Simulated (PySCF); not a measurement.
C$_{3}$H$_{9}$ClOSi$_{3}$

```xyz
17

C    -2.9732   -0.2519    0.2847
C    -1.6485   -0.3295    0.3604
Si   -0.6139   -1.5419   -0.6730
O     0.9184   -1.0803   -0.3388
Si    1.4695    0.0402    0.7310
C     2.6254    1.1868   -0.2484
Cl    2.6048   -1.0013    2.0498
Si   -0.5843    0.7727    1.5010
H    -3.5523   -0.8844   -0.3731
H    -3.5467    0.4477    0.8751
H    -0.7434   -2.9260   -0.2263
H    -0.7657   -1.3538   -2.1123
H     3.3946    0.6168   -0.7637
H     3.1219    1.8909    0.4117
H     2.0806    1.7558   -0.9955
H    -0.8850    2.1911    1.2529
H    -0.9090    0.4792    2.9040
```

Geometry: GFN2-xTB.

These are results of PBE0/pcSseg-1, SCF density, gas phase, non-relativistic in PySCF 2.14.0, not measurements.

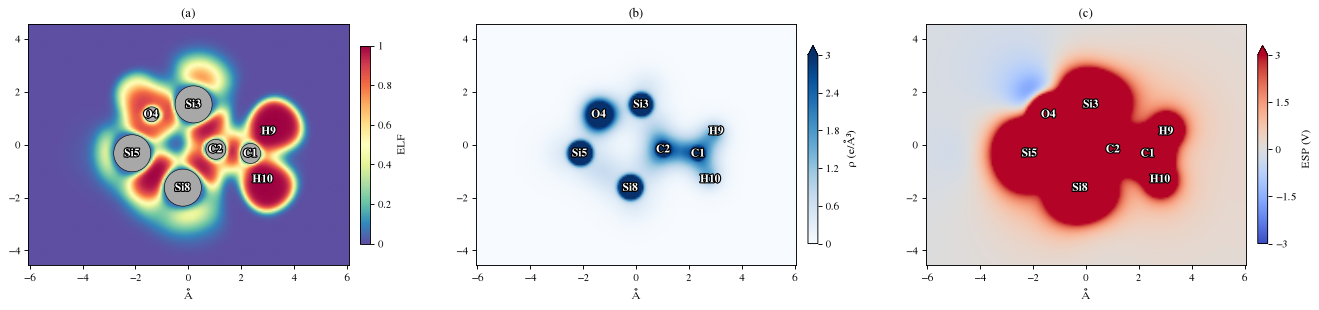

Figure 1. (a) electron localisation function; (b) electron density; (c) molecular electrostatic potential on the plane of atoms C2, Si8 and Si5. Grey discs cover the atomic cores in the ELF map.

### What do the fields say about this system?

Atoms in the plane: C, Si, O and H.
C–C (1.33 Å): ρ at the midpoint is about 2.3 e/Å³; the ELF peaks at about 0.95 between the atoms (a multiple bond).
Si–O (1.63 Å): ρ at the midpoint is about 1.1 e/Å³; the ELF peaks at about 0.85 between the atoms: a polar covalent bond.
C–Si (1.90 Å): ρ is about 0.92 e/Å³ halfway; the ELF peaks at about 0.95 between the atoms: a shared electron pair.
Si–Si (2.31 Å): the density is about 0.68 e/Å³ at the midpoint; the ELF peaks at about 1 between the atoms, as expected for a covalent bond.
C–H (1.08 Å): ρ is about 2 e/Å³ halfway; the ELF climbs to about 1 towards the hydrogen, as it does in any bond to H (a covalent bond by its length).
The ELF also peaks beside O4, away from the bonds: lone-pair regions.
In this plane, outside the dense part of the molecule, the potential is most negative (−1.6 V) near O4.

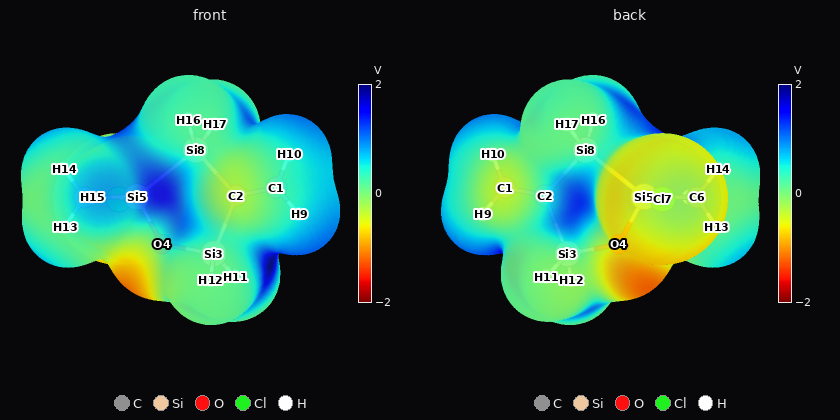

Figure 2. The molecular electrostatic potential painted on the density surface at 0.002 e/bohr³, seen from the front and from behind; red is negative and blue positive.

### Describe the electrostatic potential map.

The most negative region (about −1.2 V) lies over O4, the most positive (about +1.8 V) over Si3. O4 is a likely acceptor of a hydrogen bond.

### How polar is the molecule by this calculation?

Its dipole moment is 2.60 D.

Timing: the PBE0/pcSseg-1 NMR shielding run behind this (17 atoms in its input) needed 90 s (wall time) on one thread of Arm Neoverse N1, with a peak memory of 0.94 GiB. The host was shared with other jobs.
